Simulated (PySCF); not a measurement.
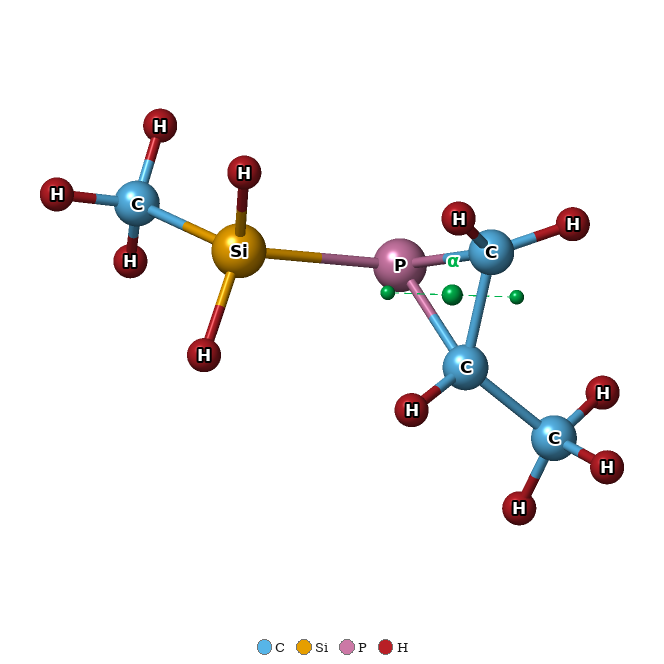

The small points mark where nucleus-independent chemical shifts (NICS) were computed: at the centre of each lettered ring and 1 Å above and below it. The geometry was computed by an optimisation with GFN2-xTB. No frequency run is at hand to confirm it as a minimum. Level of theory: GIAO PBE0/pcSseg-1 NMR shielding, non-relativistic, gas phase (PySCF 2.14.0).

Give NICS(0), NICS(1) and the out-of-plane component NICS(1)zz for each ring (means of the two sides).

| ring | members | NICS(0) | NICS(1) | NICS(1)zz |
| --- | --- | --- | --- | --- |
| α | C2P | −42.7 | −10.0 | −24.0 |

Values in ppm.

The geometry is semi-empirical. Around P, Si such bond lengths and angles can be off by a tenth of an ångström or more and by several degrees, and values that hang on the shape move with them.

The PBE0/pcSseg-1 NMR shielding run behind this (17 atoms in its input) needed 64 s (wall time) on one thread (processor not recorded).
